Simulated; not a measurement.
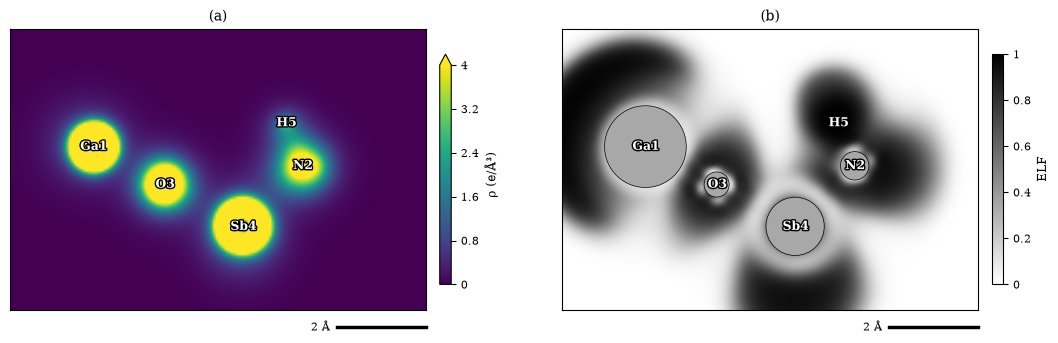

*GaHNOSb (SMILES [NH]=[Sb][O][Ga]). (a) electron density; (b) ELF on the molecular plane. Grey discs cover the atomic cores in the ELF map.*

Geometry: B3LYP-D3(BJ)/def2-SVP; core potentials replace the inner electrons of Sb.

These are results of isolated molecule in a Gaussian basis; Kohn-Sham density functional theory, functional PBE0, not measurements.

The calculation's input:

```
crystal:
  periodic: [false, false, false]
  atoms:
    - symbol: Ga
      position_ang: [0.957147, -0.699769, 2.501151]
    - symbol: N
      position_ang: [-0.237307, -0.873781, -2.054473]
    - symbol: O
      position_ang: [-0.130985, -0.623124, 1.056801]
    - symbol: Sb
      position_ang: [-1.331248, -0.534991, -0.532503]
    - symbol: H
      position_ang: [0.754813, -1.042285, -1.834215]
basis:
  gaussian:
    orbitals: def2-TZVPD
hamiltonian:
  xc: {name: PBE0}
output: {forces: true, orbitals: {seedname: orbitals}}
```

Launched as:

```sh
dft run input.yaml --threads 1 --pin off --max-ram 2610MiB --events-out events.jsonl --progress --plain --runs-dir runs
```

What does the map show?

- The section cuts through Ga, N, O, Sb and H sites.
- Ga–O (1.81 Å): ρ is about 0.81 e/Å³ halfway; the ELF peaks at about 0.85 in the valence shell of O, 0.6 Å from its nucleus, and is about 0.20 at the midpoint.
- Sb–N (1.90 Å): the density is about 1.1 e/Å³ at the midpoint; the ELF peaks at about 0.85 in the valence shell of N, 0.6 Å from its nucleus, and drops to about 0.20 between the two atoms.
- Sb–O (1.99 Å): the density is about 0.78 e/Å³ at the midpoint; the ELF peaks at about 0.80 in the valence shell of O, 0.5 Å from its nucleus, and drops to about 0.15 between the two atoms.
- N–H (1.03 Å): ρ is about 2.8 e/Å³ halfway; the ELF climbs to about 1 towards the hydrogen, as it does in any bond to H: an ordinary covalent bond to hydrogen.
- The ELF also peaks beside O3 and N2, away from the bonds: lone-pair regions.

Cost: the run behind this (5 atoms in its input) took 32 s of wall time on one thread of AMD EPYC (Zen 3). The host was shared, so the time is rough. The program was a development build.
